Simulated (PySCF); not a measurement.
# TPSSh-D3(op)/pc-0 (SMD nitromethane, max memory mb 1860) run of [GeH5]− (SMILES [H][Ge-]([H])([H])([H])[H])

Aim: energy and forces of [GeH5]−. 

The results are computed with PySCF 2.14.0.

## Step 1: Starting point

[GeH5]−: 6 atoms, total charge -1, spin state singlet. SMILES: `[H][Ge-]([H])([H])([H])[H]`. The shape comes from GFN2-xTB, which is rough for such elements, and wasn't checked as a minimum.

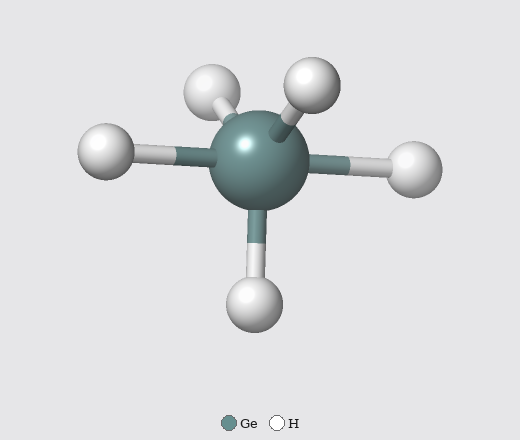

The structure, seen from a chosen angle (germanium teal, hydrogen white).

## Step 2: Energy and gradient at TPSSh-D3(op)/pc-0 (SMD nitromethane, max memory mb 1860)

The input, calc.py:

```python
# [GeH5]-
from pyscf import gto, dft, solvent

mol = gto.M(
    atom='''
Ge       0.000170      -0.001050       0.006590
H       -0.023480      -0.005740       1.768690
H        0.022000       0.009450      -1.774870
H        1.514900       0.010990       0.015670
H       -0.767040       1.304120       0.000050
H       -0.746540      -1.317780      -0.016130
''',
    charge=-1,
    basis='pc-0',
    verbose=4,
    max_memory=1860,
)

mf = dft.RKS(mol)
mf.xc = 'tpssh'
mf = mf.SMD()
mf.with_solvent.solvent = 'nitromethane'
mf.max_cycle = 54
mf.init_guess = '1e'
mf.disp = 'd3op'
mf.kernel()

e_final = mf.e_tot
print(f'total energy: {e_final:.8f} hartree')
grad = mf.nuc_grad_method().kernel()
dip = mf.dip_moment()
pop, q = mf.mulliken_pop()
```

Started as:

```console
$ OMP_NUM_THREADS=1 python calc.py
```

The log of the run:

```text
PySCF version 2.14.0

[INPUT] num. atoms = 6
[INPUT] num. electrons = 38
[INPUT] charge = -1
[INPUT] spin (= nelec alpha-beta = 2S) = 0
[INPUT] symmetry False subgroup None
[INPUT] Mole.unit = angstrom
[INPUT] Symbol           X                Y                Z      unit          X                Y                Z       unit  Magmom
[INPUT]  1 Ge     0.000170000000  -0.001050000000   0.006590000000 AA    0.000321253441  -0.001984212431   0.012453295161 Bohr   0.0
[INPUT]  2 H     -0.023480000000  -0.005740000000   1.768690000000 AA   -0.044370769405  -0.010847027955   3.342339699257 Bohr   0.0
[INPUT]  3 H      0.022000000000   0.009450000000  -1.774870000000 AA    0.041573974740   0.017857911877  -3.354018206707 Bohr   0.0
[INPUT]  4 H      1.514900000000   0.010990000000   0.015670000000 AA    2.862746106104   0.020768090109   0.029612008372 Bohr   0.0
[INPUT]  5 H     -0.767040000000   1.304120000000   0.000050000000 AA   -1.449495526586   2.464429633568   0.000094486306 Bohr   0.0
[INPUT]  6 H     -0.746540000000  -1.317780000000  -0.016130000000 AA   -1.410756141033  -2.490243292429  -0.030481282389 Bohr   0.0

nuclear repulsion = 54.7797145072611
number of shells = 8
number of NR pGTOs = 64
number of NR cGTOs = 32
basis = pc-0
ecp = {}

[... 45 lines left out ...]
Solvent Energy = -0.255842251059214
[... 11 lines left out ...]
Solvent Energy = -0.254133234243646
[... 7 lines left out ...]
WARN: HOMO 0.732016421965821 == LUMO 0.732164151374773
[... 8 lines left out ...]
Solvent Energy = -0.100722786366687
[... 9 lines left out ...]
Solvent Energy = -0.101627607008278
[... 9 lines left out ...]
Solvent Energy = -0.102288005401556
[... 9 lines left out ...]
Solvent Energy = -0.102274943647483
[... 9 lines left out ...]
Solvent Energy = -0.102274722601038
[... 2 lines left out ...]
total energy: -2078.37763750 hartree
[... 22 lines left out ...]
WARN: System has nonzero charge -1; the dipole moment is origin-dependent.
Location of origin: [0. 0. 0.]

Dipole moment(X, Y, Z, Debye):  0.00053, -0.01292,  0.17673
 ** Mulliken pop  **
pop of  0 Ge 1s           2.00247
pop of  0 Ge 2s           2.01912
pop of  0 Ge 3s           1.88520
pop of  0 Ge 4s           0.05918
pop of  0 Ge 5s           1.39120
pop of  0 Ge 2px          2.00028
pop of  0 Ge 2py          2.00029
pop of  0 Ge 2pz          2.00024
pop of  0 Ge 3px          1.96124
pop of  0 Ge 3py          1.96125
pop of  0 Ge 3pz          1.95376
pop of  0 Ge 4px          0.03718
pop of  0 Ge 4py          0.03718
pop of  0 Ge 4pz          0.04141
pop of  0 Ge 5px          0.90047
pop of  0 Ge 5py          0.90059
pop of  0 Ge 5pz          0.87902
pop of  0 Ge 3dxy         1.99367
pop of  0 Ge 3dyz         2.00000
pop of  0 Ge 3dz^2        1.99919
pop of  0 Ge 3dxz         2.00000
pop of  0 Ge 3dx2-y2      1.99368
pop of  1 H 1s            0.51534
pop of  1 H 2s            0.91814
pop of  2 H 1s            0.51219
pop of  2 H 2s            0.94208
pop of  3 H 1s            0.55355
pop of  3 H 2s            0.47844
pop of  4 H 1s            0.55398
pop of  4 H 2s            0.47817
pop of  5 H 1s            0.55387
pop of  5 H 2s            0.47759
 ** Mulliken atomic charges  **
charge of    0Ge =     -0.01664
charge of    1H =     -0.43348
charge of    2H =     -0.45428
charge of    3H =     -0.03198
charge of    4H =     -0.03215
charge of    5H =     -0.03146
```

Wall time 11 s (1 thread of Intel Xeon 6975P-C (Granite Rapids), shared host); peak memory 1.1 GiB.

## Step 3: What came out

At TPSSh-D3(op)/pc-0 (SMD nitromethane, max memory mb 1860):

| quantity | value |
| --- | --- |
| total energy | -2078.37764 Eh |
| HOMO energy | -4.55 eV |
| LUMO energy | 1.40 eV |
| HOMO–LUMO gap | 5.95 eV |
| dispersion energy | -2.32 kJ/mol |
| solvent term in the energy | -268.5 kJ/mol |
| largest force on an atom | 1.135 eV/Å |

In words: Mulliken charges run from -0.45 on H3 to -0.02 on Ge1. The largest force is 1.13 eV/Å: the shape isn't a stationary point for this species at this level.
